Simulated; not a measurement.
# SnS₂: electron bands

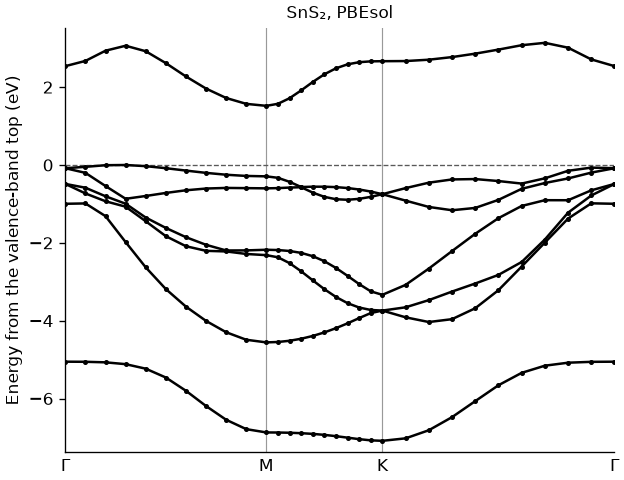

A single layer of SnS₂ with a hexagonal cell, 3.0 Å from its lowest to its highest nuclei, a = 3.620 Å in the plane. These bands were computed with PBEsol (a plane-wave cutoff of 420 eV and 6 × 6 × 1 k-points). Dots are the computed points. Zero is the top of the valence band.

Along this path the valence-band top lies between Γ and M (about 30 % of the way from Γ) and the conduction-band bottom at M. That makes an indirect gap of 1.52 eV. Vertical transitions start at 1.81 eV, at M. The top valence bands (5 of them) reach down to −4.6 eV. A gap of 0.5 eV parts them from the next set. Gaps from PBEsol tend to fall short of measured ones, often by a third or more. Spin–orbit coupling is left out.

Cost of the run (SCF and bands, PBEsol, SnS2, 3 atoms, k-mesh 6×6×1, cutoff 420 eV): 1.2 s of wall time on 8 threads of AMD EPYC 7B13 (Zen 3), shared host.
